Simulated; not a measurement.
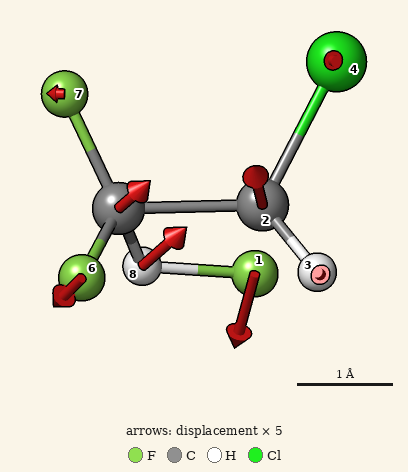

This is a saddle-point search of C$_{2}$H$_{2}$ClF$_{3}$ (coarse preliminary run). The starting structure is drawn; red arrows show the displacements, 5 times their true length. The two geometries are superimposed by the best rigid fit.

Style: ball-and-stick. Shown at a tilt.

The reaction that was planned forms F1–H8 and breaks F1–C2, C5–H8 (atoms numbered from 1 in input order).

Theory: RKS PBE0-D4/def2-SVP.

What happened in the run?

Answer. The atom that moves furthest after the best rigid fit is an F atom (0.21 Å). Largest moves by element: F 0.21 Å, C 0.17 Å, H 0.16 Å, Cl 0.05 Å. Among the contacts that change: C–F 1.575 → 1.937 Å, C–C 1.522 → 1.429 Å, C–Cl 1.709 → 1.680 Å, C–H 1.389 → 1.362 Å. Bond angles that change, for instance: F–C–H 120.6° → 113.2°, C–C–F 111.7° → 116.1°, C–C–F 114.0° → 118.0°. The search converged after 13 steps with a largest force component of 0.014 eV/Å and a curvature of −35.21 eV/Å² along the mode that it followed. The run took roughly 2.4 core-minutes on a shared host.
